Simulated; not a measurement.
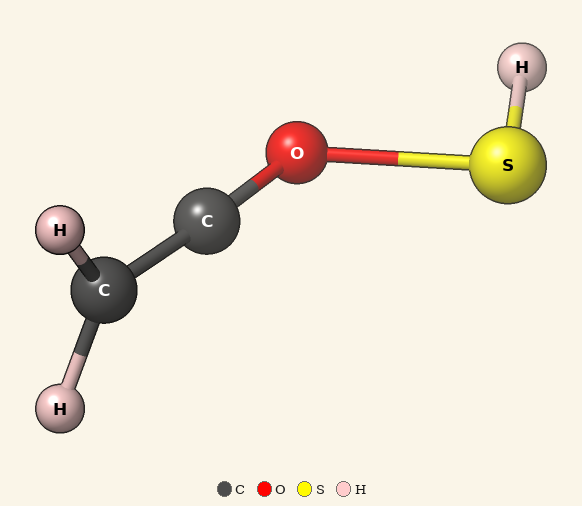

Distant atoms are faded towards the background colour. State: charge +1, singlet. Computed geometry: PBE0-D4/def2-TZVP optimisation. No frequency run is at hand to confirm it as a minimum.

> Which symmetry elements does this geometry have?

It has 1 mirror plane, so the point group is Cs. The group has 2 operations. The geometry is achiral, and symmetry allows a dipole moment.

The PBE0-D4/def2-TZVP run behind this (7 atoms in its input) took 44 s on 2 threads of Intel Xeon Platinum 8488C. The host was shared, so the time is rough. The program was a development build.
